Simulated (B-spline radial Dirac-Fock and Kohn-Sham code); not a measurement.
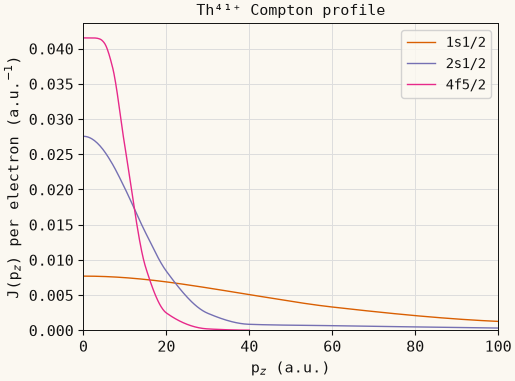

Fig. 1. Compton profiles of the subshells 1s1/2, 2s1/2 and 4f5/2, per electron. It refers to Th⁴¹⁺, configuration [Kr] 4d10 4f3. The calculation used the impulse approximation on Dirac–Fock orbitals (average of configuration) (a B-spline radial atomic code). Open shells are averaged over j.

Describe what the figure shows.

1s1/2: J(0) = 0.00769, half width 54 a.u., ⟨p⟩ = 107 a.u.; 2s1/2: J(0) = 0.0275, half width 15 a.u., ⟨p⟩ = 38.0 a.u.; 4f5/2: J(0) = 0.0415, half width 12 a.u., ⟨p⟩ = 13.8 a.u. Of these the tallest at pz = 0 is 4f5/2.
